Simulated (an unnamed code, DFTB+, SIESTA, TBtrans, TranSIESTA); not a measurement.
# CO in line between two C chains (relaxed at zero bias, lead layers held): electron transport, part 3 of 7

A study of how the conductance of CO in line between two C chains (relaxed at zero bias, lead layers held) changes with the level of theory. The current runs along the third cell vector; the first and last atoms are layers of the leads.

SIESTA 5.4.2, the unnamed code, TranSIESTA 5.4.2, TBtrans 5.4.2 and DFTB+ 25.1 with libNEGF; PBE, numerical atomic orbitals (DZP), PseudoDojo norm-conserving files converted to PSML; other levels are named step by step (the session's first sound run).

So far, transmission at the Fermi level: step 3 (the same cell by plane waves) 1.19.

## Step 5: Self-consistent junction, 0 V, case PBE, DZP

This step: PBE, numerical atomic orbitals (DZP), PseudoDojo norm-conserving files converted to PSML; open system by non-equilibrium Green functions (TranSIESTA 5.4.2).

System of this step: CO in line between two C chains as built, then relaxed. The cell holds 18 atoms: 17 C and 1 O. Its edges and angles: a = 9.000 Å, b = 9.000 Å, c = 22.810 Å, α = 90.0°, β = 90.0°, γ = 90.0°. Regions: left electrode layer, 6 atoms (6 C); scattering region, 6 atoms (5 C and 1 O); right electrode layer, 6 atoms (6 C). Vacuum lies along a and b. The structure's axis is c.

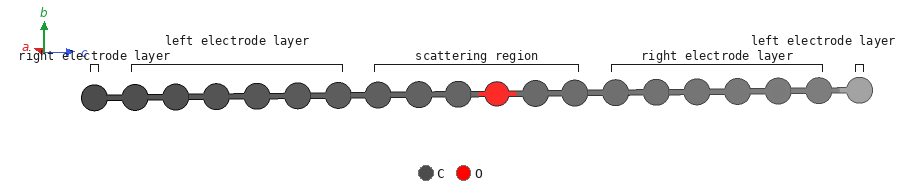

The cell of this step (carbon dark grey, oxygen red). Some periodic images of atoms are drawn too.

The scattering region is made self-consistent with the leads attached; the density comes from a contour in the complex plane, and the charge is free to flow in or out.

DEV.fdf

```
SystemLabel DEV
NumberOfAtoms 18
NumberOfSpecies 2
%block ChemicalSpeciesLabel
  1 6 C
  2 8 O
%endblock ChemicalSpeciesLabel
LatticeConstant 1.0 Ang
%block LatticeVectors
  9.000000 0.000000 0.000000
  0.000000 9.000000 0.000000
  0.000000 0.000000 22.809900
%endblock LatticeVectors
AtomicCoordinatesFormat Ang
%block AtomicCoordinatesAndAtomicSpecies
  4.500000 4.500000 0.640000 1
  4.500000 4.500000 1.920000 1
  4.500000 4.500000 3.200000 1
  4.500000 4.500000 4.480000 1
  4.500000 4.500000 5.760000 1
  4.500000 4.500000 7.040000 1
  4.500000 4.500000 8.291822 1
  4.500000 4.500000 9.580200 1
  4.500000 4.500000 10.815289 1
  4.500000 4.500000 12.031607 2
  4.500000 4.500000 13.247772 1
  4.500000 4.500000 14.483632 1
  4.500000 4.500000 15.769900 1
  4.500000 4.500000 17.049900 1
  4.500000 4.500000 18.329900 1
  4.500000 4.500000 19.609900 1
  4.500000 4.500000 20.889900 1
  4.500000 4.500000 22.169900 1
%endblock AtomicCoordinatesAndAtomicSpecies
XC.Functional GGA
XC.Authors PBE
PAO.BasisSize DZP
PAO.EnergyShift 0.01 Ry
PAO.SplitNorm 0.15
Mesh.Cutoff 300 Ry
ElectronicTemperature 300 K
Spin non-polarized
MaxSCFIterations 200
SCF.MustConverge true
SCF.DM.Tolerance 0.002
SCF.H.Tolerance 0.03 eV
TS.SCF.DM.Tolerance 0.0001
TS.SCF.H.Tolerance 2.205e-04 Ry
SCF.Mixer.Method Pulay
SCF.Mixer.Weight 0.1
SCF.Mixer.History 10
WriteMullikenPop 1
%block kgrid.MonkhorstPack
  1 0 0 0.0
  0 1 0 0.0
  0 0 7 0.0
%endblock kgrid.MonkhorstPack
%block TS.Elecs
  Left
  Right
%endblock TS.Elecs
%block TS.Elec.Left
  HS ELEC.TSHS
  DM-init bulk
  chemical-potential Left
  semi-inf-direction -A3
  electrode-position 1
  bulk true
  Eta 0.0001 eV
  Out-of-core true
  tbt.Out-of-core false
%endblock TS.Elec.Left
%block TS.Elec.Right
  HS ELEC.TSHS
  DM-init bulk
  chemical-potential Right
  semi-inf-direction +A3
  electrode-position end -1
  bulk true
  Eta 0.0001 eV
  Out-of-core true
  tbt.Out-of-core false
%endblock TS.Elec.Right
%block TS.ChemPots
  Left
  Right
%endblock TS.ChemPots
%block TS.ChemPot.Left
  mu V/2
  contour.eq
    begin
      C-Left
      T-Left
    end
%endblock TS.ChemPot.Left
%block TS.Contour.C-Left
  part circle
  from -40.0 eV + V/2 to -10 kT + V/2
  points 25
  method g-legendre
%endblock TS.Contour.C-Left
%block TS.Contour.T-Left
  part tail
  from prev to inf
  points 10
  method g-fermi
%endblock TS.Contour.T-Left
%block TS.ChemPot.Right
  mu -V/2
  contour.eq
    begin
      C-Right
      T-Right
    end
%endblock TS.ChemPot.Right
%block TS.Contour.C-Right
  part circle
  from -40.0 eV - V/2 to -10 kT - V/2
  points 25
  method g-legendre
%endblock TS.Contour.C-Right
%block TS.Contour.T-Right
  part tail
  from prev to inf
  points 10
  method g-fermi
%endblock TS.Contour.T-Right
TS.Elecs.Neglect.Principal true
TS.Contours.Eq.Pole 2.5 eV
%block TS.Contours.nEq
  neq
%endblock TS.Contours.nEq
%block TS.Contour.nEq.neq
  part line
  from -|V|/2 - 5 kT to |V|/2 + 5 kT
  delta 0.02 eV
  method mid-rule
%endblock TS.Contour.nEq.neq
SaveElectrostaticPotential true
DM.UseSaveDM true
SolutionMethod transiesta
TS.Voltage 0 eV
TS.SCF.dQ.Converge false
TS.Contours.nEq.Eta 0.005 eV
```

On the command line:

```console
OMP_NUM_THREADS=1 mpirun -n 2 siesta DEV.fdf > dzp.scf0.out
```

The log of the run:

```text
[set-up: chosen lines alone; mixer, timer, moment and ruler lines and repeats of a warning are left out throughout]
                           *  WELCOME TO SIESTA  *
reinit: Reading from file DEV.fdf
reinit: System Label: DEV
# WARNING: This information might be incomplete!
siesta: System type = chain
initatomlists: Number of atoms, orbitals, and projectors:     18   234   149
redata: Spin configuration                          = none
redata: Mesh Cutoff                                 =   300.0000 Ry
redata: Max. number of SCF Iter                     =      200
Total number of electrons:    74.000000
siesta: k-grid: Number of k-points = 4
ts: Voltage                                         =    0.0000 Volts
ts: Electronic temperature                          =  300.000000 K
ts: Solution method                                 =    BTD
ts:           >> Electrodes <<
ts: >> Left
ts:   Semi-infinite direction for electrode         = negative wrt. E3
ts:   Chemical shift                                =    0.000000 eV
ts:   Electronic temperature                        =  300.000000 K
ts:   Bulk H, S in electrode region                 =    T
ts: >> Right
ts:   Semi-infinite direction for electrode         = positive wrt. E3
ts:   Chemical shift                                =    0.000000 eV
ts:   Electronic temperature                        =  300.000000 K
ts:   Bulk H, S in electrode region                 =    T
ts:            >> Residual contour <<
ts:    Number of poles                              =   16
ts:          >> Equilibrium contour <<
 Left principal cell is perfect!
 Right principal cell is perfect!
Attempting to read DM, EDM from TSDE file... Failed...
Attempting to read DM from file... Failed...
transiesta: Initialization run using siesta
InitMesh: MESH = 96 x 96 x 240 = 2211840
InitMesh: Mesh cutoff (required, used) =   300.000   305.969 Ry
[...]
iscf     Eharris(eV)        E_KS(eV)     FreeEng(eV)     dDmax    Ef(eV) dHmax(eV)
   scf:    1    -3187.571808    -3195.143986    -3195.160678  1.938520 -5.991614 18.977523
   scf:    2    -3207.075816    -3203.038961    -3203.055657  0.048782 -6.013650  4.862990
   scf:    3    -3205.438059    -3204.381933    -3204.398628  0.025925 -5.815786  3.873799
   scf:    4    -3205.855333    -3205.342707    -3205.359395  0.049209 -5.326019  1.689652
   scf:    5    -3205.855281    -3205.652154    -3205.668823  0.037933 -4.860070  0.501306
   scf:    6    -3205.693428    -3205.676557    -3205.693223  0.006614 -4.791075  0.206380
   scf:    7    -3205.682373    -3205.680208    -3205.696873  0.002034 -4.787981  0.076032
   scf:    8    -3205.681697    -3205.681109    -3205.697774  0.001838 -4.791491  0.028364
SCF Convergence by DM+H criterion
max |DM_out - DM_in|         :     0.0018379865
max |H_out - H_in|      (eV) :     0.0283644570
SCF cycle converged after 8 iterations
[...]
*  WELCOME TO TRANSIESTA  *
[...]
transiesta: Initializing bulk DM in electrodes.
[...]
transiesta: Charge distribution, target =     74.00000
Total charge                  [Q]  :     73.84518
Device                        [D]  :     24.16284
Left                          [E1] :    22.36501
Left                 / device [C1] :     1.71482
Right                         [E2] :    22.36501
Right                / device [C2] :     1.60251
Other                         [O]  :      1.63499
Excess charge                [dQ]  : -1.54824E-01
ts-q:         D        E1        C1        E2        C2         dQ
ts-q:    24.666    22.365     1.745    22.365     1.538  0.314E+00
[...]
iscf     Eharris(eV)        E_KS(eV)     FreeEng(eV)     dDmax    Ef(eV) dHmax(eV)
ts-scf:    1    -4446.819779    -4439.978580    -4439.978580  0.245704 -4.791491  4.151049
ts-q:    23.850    22.365     0.667    22.365     1.535 -0.158E+01
ts-scf:    2    -4343.247887    -4400.505969    -4400.505969  1.545542 -4.791491 18.710462
ts-q:    24.329    22.365     1.749    22.365     1.561  0.427E-02
ts-scf:    3    -4459.427342    -4435.724758    -4435.724758  1.524586 -4.791491  2.524020
ts-q:    24.336    22.365     1.734    22.365     1.606  0.413E-01
ts-scf:    4    -4437.301598    -4436.554121    -4436.554121  0.072134 -4.791491  1.532745
ts-q:    24.191    22.365     1.699    22.365     1.626 -0.119E+00
ts-scf:    5    -4431.321639    -4434.015089    -4434.015089  0.102332 -4.791491  0.410334
ts-q:    24.214    22.365     1.700    22.365     1.628 -0.925E-01
ts-scf:    6    -4434.624716    -4434.317706    -4434.317706  0.015738 -4.791491  0.417907
ts-q:    24.162    22.365     1.704    22.365     1.633 -0.135E+00
ts-scf:    7    -4432.981626    -4433.662945    -4433.662945  0.041576 -4.791491  0.564153
ts-q:    24.259    22.365     1.723    22.365     1.629 -0.243E-01
ts-scf:    8    -4437.049673    -4435.363306    -4435.363306  0.041615 -4.791491  0.485830
ts-q:    24.104    22.365     1.688    22.365     1.634 -0.209E+00
ts-scf:    9    -4429.470433    -4432.507013    -4432.507013  0.075398 -4.791491  1.160824
ts-q:    24.248    22.365     1.712    22.365     1.628 -0.459E-01
ts-scf:   10    -4437.523968    -4435.035221    -4435.035221  0.063772 -4.791491  0.273376
ts-q:    24.217    22.365     1.714    22.365     1.631 -0.739E-01
ts-scf:   11    -4434.259969    -4434.653296    -4434.653296  0.022104 -4.791491  0.116986
ts-q:    24.222    22.365     1.711    22.365     1.630 -0.713E-01
ts-scf:   12    -4434.703287    -4434.678248    -4434.678248  0.007317 -4.791491  0.017882
ts-q:    24.223    22.365     1.711    22.365     1.630 -0.716E-01
ts-scf:   13    -4434.660279    -4434.669298    -4434.669298  0.000692 -4.791491  0.025148
ts-q:    24.224    22.365     1.712    22.365     1.630 -0.696E-01
ts-scf:   14    -4434.739089    -4434.703954    -4434.703954  0.001521 -4.791491  0.007693
ts-q:    24.223    22.365     1.712    22.365     1.630 -0.700E-01
ts-scf:   15    -4434.689095    -4434.696576    -4434.696576  0.000363 -4.791491  0.000492
ts-q:    24.223    22.365     1.712    22.365     1.630 -0.699E-01
ts-scf:   16    -4434.697251    -4434.696909    -4434.696909  0.000035 -4.791491  0.000117
SCF Convergence by DM+H criterion
max |DM_out - DM_in|         :     0.0000346572
max |H_out - H_in|      (eV) :     0.0001167672
     Q(TS) - Q(dev)          :    -0.0699325249
SCF cycle converged after 16 iterations
[...]
siesta: E_KS(eV) =            -3206.2969
[...]
Max    0.788627    constrained
[...]
Max    0.788627    constrained
[...]
transiesta: Charge distribution, target =     74.00000
Total charge                  [Q]  :     73.93007
Device                        [D]  :     24.22348
Left                          [E1] :    22.36501
Left                 / device [C1] :     1.71163
Right                         [E2] :    22.36501
Right                / device [C2] :     1.62994
Other                         [O]  :      1.63499
Excess charge                [dQ]  : -6.99325E-02
[...]
siesta: Final energy (eV):
siesta:  Band Struct. =   -1031.103106
siesta:       Kinetic =    2184.062076
siesta:       Hartree =    4206.688213
siesta:         Edftu =       0.000000
siesta:       Eso     =       0.000000
siesta:    Ext. field =       0.000000
siesta:         Exch. =   -1000.443574
siesta:         Corr. =     -88.310081
siesta:     Bulk bias =       0.000000
siesta:   Exch.-corr. =   -1088.753655
siesta:  Ion-electron =  -10439.995738
siesta:       Ion-ion =    1931.702205
siesta:       Ekinion =       0.000000
siesta: D3 dispersion =       0.000000
siesta:         Total =   -3206.296900
ts:         E-dN  =       0.000000
ts:     Band Stru =    -432.168705
ts:       Kinetic =     893.715728
ts:      Ion-elec =  -10378.049399
ts:         Total =   -4434.696909
siesta:         Fermi =      -4.791491
siesta: Atomic forces (eV/Ang):
siesta:      1    0.000000   -0.000000   -0.016865
siesta:      2    0.000000    0.000000    0.006570
siesta:      3    0.000000    0.000000    0.014089
siesta:      4   -0.000000    0.000000    0.004800
siesta:      5   -0.000000    0.000000   -0.374510
siesta:      6   -0.000000   -0.000000   -0.320749
siesta:      7   -0.000000   -0.000000   -0.788627
siesta:      8   -0.000000    0.000000    0.432250
siesta:      9   -0.000000   -0.000000   -0.317039
siesta:     10    0.000000   -0.000000   -0.015750
siesta:     11   -0.000000    0.000000    0.390734
siesta:     12    0.000000    0.000000    0.202783
siesta:     13    0.000000   -0.000000    0.524864
siesta:     14    0.000000    0.000000    0.382168
siesta:     15    0.000000   -0.000000    0.021383
siesta:     16   -0.000000    0.000000   -0.045632
siesta:     17   -0.000000    0.000000   -0.047332
siesta:     18   -0.000000   -0.000000   -0.026533
siesta: ----------------------------------------
siesta:    Tot   -0.000000    0.000000    0.026604
[...]
WARNING: BASIS_ENTHALPY and BASIS_HARRIS_ENTHALPY files are deprecated. They will be removed in future releases.
[...]
Mulliken Atomic Populations:
Atom #   charge [q] valence [e]  Species
     1    -0.000000    4.000000  C
     2     0.000000    4.000000  C
     3    -0.000001    4.000001  C
     4     0.000078    3.999922  C
     5     0.004918    3.995082  C
     6    -0.043317    4.043317  C
     7    -0.045728    4.045728  C
     8    -0.047706    4.047706  C
     9    -0.166191    4.166191  C
    10     0.662729    5.337271  O
    11    -0.190855    4.190855  C
    12    -0.106516    4.106516  C
    13     0.016271    3.983729  C
    14    -0.013019    4.013019  C
    15    -0.000729    4.000729  C
    16    -0.000001    4.000001  C
    17    -0.000000    4.000000  C
    18     0.000000    4.000000  C
--------------------
 Total     0.069933
[...]
dhscf: Vacuum level (max, mean) =   -0.100939   -0.316058 eV
[...]
Job completed
Job completed
```

Numbers from this step:

```
orbitals                         : 234
excess charge of the open region : -0.0699 e
```

The open region is not held to a fixed charge; it ends 0.070 electron under neutrality, which can shift levels. The largest force on an atom between the electrode layers and over 3 Å from them is 0.32 eV/Å.

## Step 6: T(E) at 0 V, case PBE, DZP

This step: PBE, numerical atomic orbitals (DZP), PseudoDojo norm-conserving files converted to PSML; open system by non-equilibrium Green functions (TBtrans 5.4.2).

T(E) comes from the Green function of the saved Hamiltonian with both leads attached, energy by energy.

TBT.fdf

```
TS.Voltage 0 eV
%block TBT.k
  1 0 0 0.0
  0 1 0 0.0
  0 0 1 0.0
%endblock TBT.k
%block TBT.Contour.line
  from -2.0125 eV to 2.0125 eV
  delta 0.025 eV
  method mid-rule
%endblock TBT.Contour.line
TBT.T.Bulk true
TBT.DOS.Gf true
TBT.T.Eig 3
TBT.Elecs.Eta 0.0001 eV
TBT.DOS.A true
TBT.Current.Orb true
%include DEV.fdf
```

On the command line:

```console
OMP_NUM_THREADS=1 mpirun -n 2 tbtrans TBT.fdf > dzp.tbt0.out
```

The log of the run:

```text
[set-up: chosen lines alone; mixer, timer, moment and ruler lines and repeats of a warning are left out throughout]
                           *  WELCOME TO TBtrans  *
reinit: Reading from file TBT.fdf
reinit: System Label: DEV
tbt: Number of transport k-points = 1
tbt: Electronic temperature (reference)             =  300.0000 K
tbt: No applied bias
tbt:           >> Electrodes <<
tbt: >> Left
tbt:   Chemical shift                               =    0.000000 eV
tbt:   Electronic temperature                       =  300.000000 K
tbt:   Electrode self-energy imaginary Eta          =  0.1000E-03 eV
tbt: >> Right
tbt:   Chemical shift                               =    0.000000 eV
tbt:   Electronic temperature                       =  300.000000 K
tbt:   Electrode self-energy imaginary Eta          =  0.1000E-03 eV
ts:              >> TBtrans contour <<
 Left principal cell is perfect!
 Right principal cell is perfect!
Region (6): [A]-device
  [ 7 -- 12 ]
  [ 1 -- 6 ]
  [ 7 -- 10 ]
  [ 13 -- 18 ]
  [ 9 -- 12 ]
Region (2): [TRI] device region
tbt: Estimated file size of DEV.TBT.nc: 3.682 MB
[...]
Currents (ensure entire Fermi function window):
Left -> Right, V [V] / I [A]:  0.00000     V /  0.00000     A
Left -> Right, V [V] / P [W]:  0.00000     V /  0.00000     W
```

Numbers from this step:

| Property | Result |
| --- | --- |
| transmission at the Fermi level | 1.188 |
| open channels of the lead | 2.000 |
| conductance | 1.188 G₀ |
| thermopower | 0.3645 μV/K |

One spin. Transmission against energy, zero at the Fermi level:

```
energy (eV)  transmission
     -2.000          1.41
     -1.800          1.38
     -1.600          1.35
     -1.400          1.32
     -1.200          1.30
     -1.000          1.27
     -0.800          1.25
     -0.600          1.23
     -0.400          1.22
     -0.200          1.20
      0.000          1.19
      0.200          1.18
      0.400          1.17
      0.600          1.16
      0.800          1.16
      1.000          1.15
      1.200          1.15
      1.400          1.15
      1.600          1.16
      1.800          1.16
      2.000          1.16
```

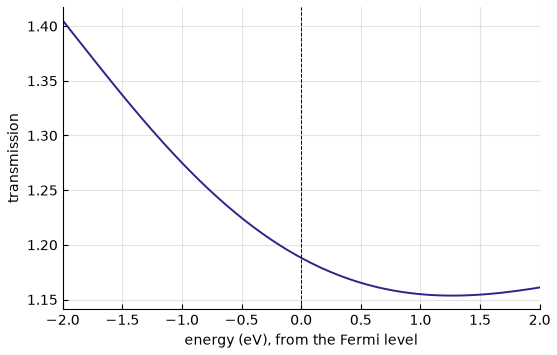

Transmission against energy.

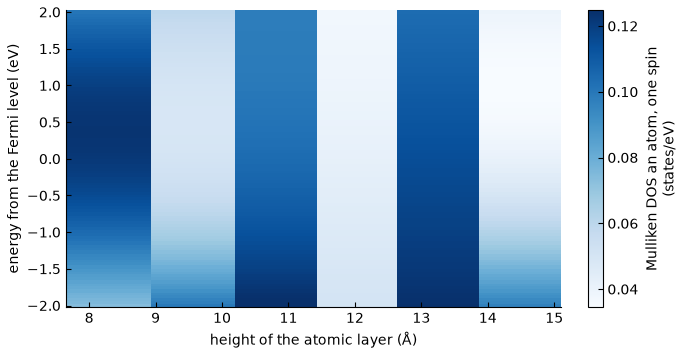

Mulliken DOS an atom, one spin over height of the atomic layer and energy from the Fermi level.

One spin. The open channels of the lead stays at 2.00 for energy from -2 to 2 eV.

One spin; device region. Table of density of states, device by energy, zero at the Fermi level; read off at these points:

```
energy (eV)  density of states, device (states/eV)
       -2.0                                  0.572
       -1.8                                  0.557
       -1.6                                  0.544
       -1.4                                  0.532
       -1.2                                  0.521
       -1.0                                  0.511
       -0.8                                  0.502
       -0.6                                  0.494
       -0.4                                  0.487
       -0.2                                  0.481
        0.0                                  0.475
        0.2                                  0.469
        0.4                                  0.464
        0.6                                  0.460
        0.8                                  0.456
        1.0                                  0.452
        1.2                                  0.449
        1.4                                  0.446
        1.6                                  0.443
        1.8                                  0.441
        2.0                                  0.439
```

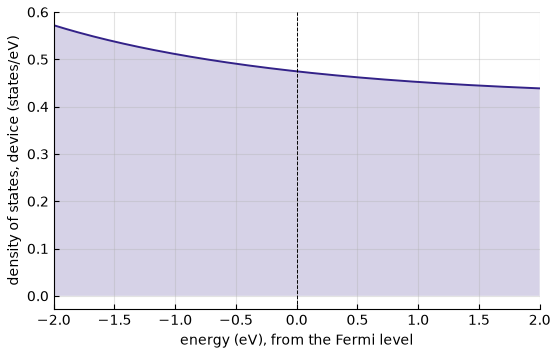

Density of states, device against energy.

Table of eigenchannel transmission, channel 1 = channel 2 by energy, zero at the Fermi level:

```csv
energy (eV),"eigenchannel transmission, channel 1 = channel 2"
-2.000,0.703
-1.800,0.689
-1.600,0.675
-1.400,0.662
-1.200,0.649
-1.000,0.638
-0.800,0.627
-0.600,0.617
-0.400,0.608
-0.200,0.601
0.000,0.594
0.200,0.589
0.400,0.584
0.600,0.581
0.800,0.579
1.000,0.577
1.200,0.577
1.400,0.577
1.600,0.578
1.800,0.579
2.000,0.581
```

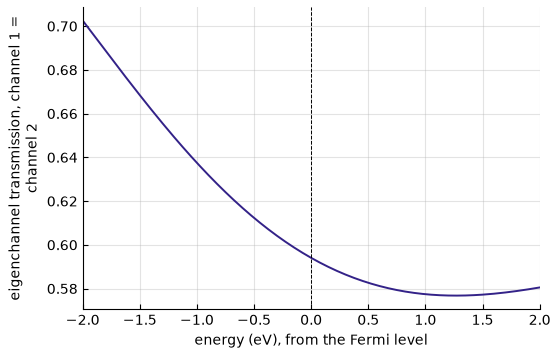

Eigenchannel transmission, channel 1 = channel 2, plotted against energy.

The conductance is 1.19 G0. The largest eigenchannels at the Fermi level pass 0.59 and 0.59. By hand: With G0 = 2e²/h = 77.48 µS, G = 1.19 × 77.48 µS = 92.1 µS, a resistance of 10.9 kΩ. Mott's formula S = −(π²k²T/3e) d ln T/dE has the factor 7.33 µV/K × eV at 300 K; T(−0.05 eV) = 1.191 and T(+0.05 eV) = 1.185 give a slope of -0.0497 per eV and S ≈ 0.364 µV/K, against 0.365 from the full integral. The shot noise follows from the channels: F = ΣT(1 − T)/ΣT = 0.482 / 1.19 = 0.41.

(Part 3 of 7 ends here.)

[Logs are printed without paths, hosts, clocks, repeated set-up lines and the standing remarks that a program may print on its own settings, such as how far it seeks lower states.]

[Hosts, paths, dates, database ids (printed as entryN), source tags and the programs' standing remarks are cut or masked in the printed files.]

[The hand estimate by Mott's formula is printed only where it lies within 25 % of the full integral.]
